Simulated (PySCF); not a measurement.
Single-point calculation, with input and output: C$_{2}$HAl

System: C$_{2}$HAl, SMILES [C]1#[C][AlH]1.
Method: RKS r2SCAN-D4/def2-TZVPP, density fitting (PySCF 2.14.0).

The geometry is a minimum found at another level. The geometry comes from this level: PBE0-D4/def2-TZVP.

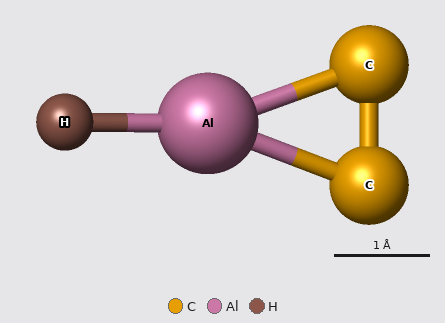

**Figure 1.** The structure as given in the input (ball-and-stick view, seen at a tilt). Sticks mark near contacts. Bond lengths as drawn: Al–C 1.88 Å, Al–H 1.57 Å and C–C 1.27 Å.

The input:
```python
import json, numpy as np
from pyscf import gto, scf, dft, mp, cc
EV, BOHR = 27.211386245988, 0.529177210903
mol = gto.M(atom="""
C 1.029579 -0.445290 0.879455
C -0.150931 -0.463514 1.338682
Al -0.168223 0.175294 -0.427721
H -0.706121 0.732827 -1.788354
""", basis="def2-tzvpp", charge=0, spin=0, max_memory=4335, verbose=0)
def mean_field(mol, dm=None):
    mf = dft.RKS(mol, xc="r2scan").density_fit()
    mf.conv_tol = 1e-9; mf.grids.level = 4
    mf.kernel(dm0=dm)
    if not mf.converged: mf = mf.newton().run(mf.mo_coeff, mf.mo_occ)
    assert mf.converged
    return mf
def d4(mol):
    from pyscf.dispersion.dftd4 import DFTD4Dispersion
    real = gto.M(atom=[(mol.atom_pure_symbol(i), mol.atom_coord(i)) for i in range(4)], unit='B', charge=mol.charge, spin=None, basis='def2-svp', verbose=0)
    r = DFTD4Dispersion(real, xc="r2scan", atm=True).get_dispersion(grad=True); return r["energy"], r["gradient"]
def energy_and_gradient(mol, dm=None):
    mf = mean_field(mol, dm); e, g = d4(mol)
    return mf, (mf.e_tot + e) * EV, (mf.nuc_grad_method().kernel()[:4] + g) * EV / BOHR
out = {}
mf = mean_field(mol); e = d4(mol)[0]
out.update(energy=(mf.e_tot + e) * EV, converged=True, dispersion=e * EV)
out['s2'] = mf.spin_square()[0]; out['nelec'] = mol.nelec
print(f"Total energy {out['energy']:.6f} eV, <S^2> {out['s2']:.4f}")
json.dump(out, open("out.json", "w"), default=float)
```

Launched with:
```bash
OMP_NUM_THREADS=2 python run.py
```

Log:
```
Total energy -8681.914453 eV, <S^2> 0.0000
```

Key numbers:

| quantity | value |
| --- | --- |
| outcome | converged |
| total energy | −8681.9145 eV |
| dispersion energy | −0.0134 eV |
| hardware | 2 threads of Arm Neoverse V1, 23 GiB of memory available, shared host |
| wall time | 12 s (CPU time 23 s) |
| peak memory | 0.51 GiB |
